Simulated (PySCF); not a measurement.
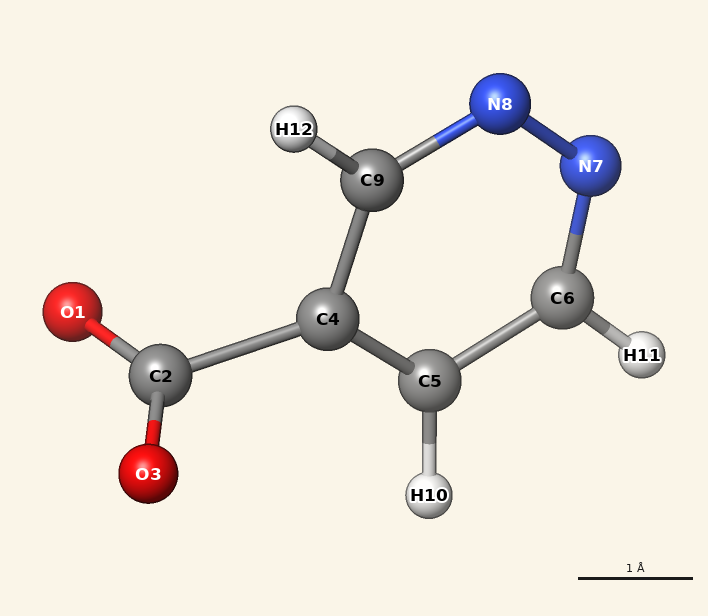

The atoms are numbered. The species has charge −1 and is a spin singlet. Geometry: a frame of a GFN2-xTB molecular-dynamics simulation, not a minimum.

Give the bond lengths.

| bond | length (Å) | order |
| --- | --- | --- |
| O1–C2 | 1.263 | delocalised |
| C2–O3 | 1.258 | delocalised |
| C2–C4 | 1.581 | single |
| C4–C5 | 1.368 | aromatic |
| C4–C9 | 1.380 | aromatic |
| C5–C6 | 1.400 | aromatic |
| C5–H10 | 1.069 | single |
| C6–N7 | 1.330 | aromatic |
| C6–H11 | 1.012 | single |
| N7–N8 | 1.287 | aromatic |
| N8–C9 | 1.326 | aromatic |
| C9–H12 | 1.136 | single |

Run time: the PBE0/pcSseg-1 NMR shielding run behind this (12 atoms in its input) took 48 s on one thread (processor not recorded).
